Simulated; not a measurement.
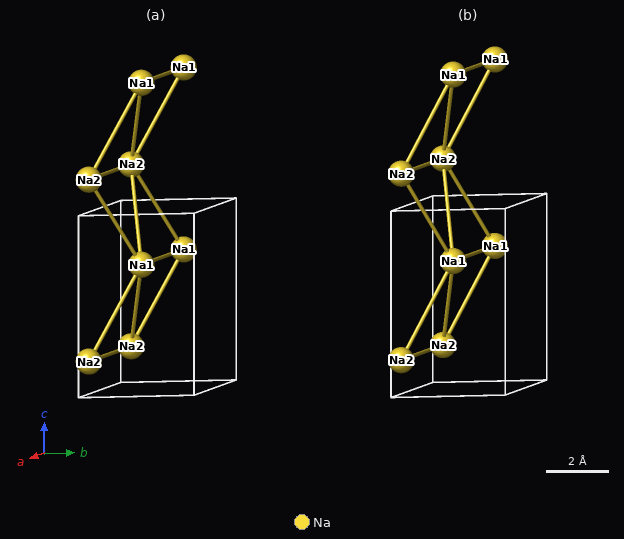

The structure of a crystal of Na (built on the hcp type) before (left) and after (right) a relaxation, at one scale.

Style: ball-and-stick. Shown: the cell of the calculation, repeated 2 × 1 × 2 with one cell outlined, slightly off an axis.

Theory: DFT r2SCAN, scalar-relativistic, plane waves, PAW.

Input
```yaml
crystal:
  lattice:
    - [3.7899866107, 0.0, 0.0]
    - [-1.8949933053, 3.2822246849, 0.0]
    - [0.0, 0.0, 5.9564355871]
  atoms:
    - { symbol: Na, position: [0.3333333333, 0.6666666667, 0.75] }
    - { symbol: Na, position: [0.6666666667, 0.3333333333, 0.25] }
basis:
  ecutwfc: 600
  ecutrho_ratio: 5
kpoints:
  mp_grid: { grid: [12, 12, 8] }
hamiltonian:
  xc: r2scan
scf:
  occupations: { method: gaussian, width: 0.05 }
output:
  forces: true
  stress: true
  eigenvalues: true
relax:
  f_tol: 0.02
  max_steps: 40
  cell: { stress_tol: 0.2, fix: [volume] }
```

Describe what moved and what it gained.

The atoms keep their places relative to the cell (all moves are under 0.005 Å). The drawn cell changes at constant volume: a = b 3.790 → 3.744 Å (−1.2 %), c 5.956 → 6.105 Å (+2.5 %). Near-neighbour distances that change, for instance: Na1–Na1 3.790 → 3.744 Å, Na1–Na2 3.696 → 3.740 Å. The space group stays P6_3/mmc (No. 194). After 3 accepted moves (4 points after the start) the energy has fallen by 2.8 meV per cell of the calculation. All forces vanish by symmetry, so only the cell relaxes. Pressure: 0.15 GPa at the start and 0.14 GPa at the end. At 1 point the geometry stayed and the basis and grid were re-selected for the new cell (energy shift of less than 0.05 meV per cell of the calculation at most each time).

Cost: the r2SCAN fixed-volume relaxation behind this (2 atoms in its input) took 18 s of wall time on 2 threads (processor not recorded). The program was a development build.
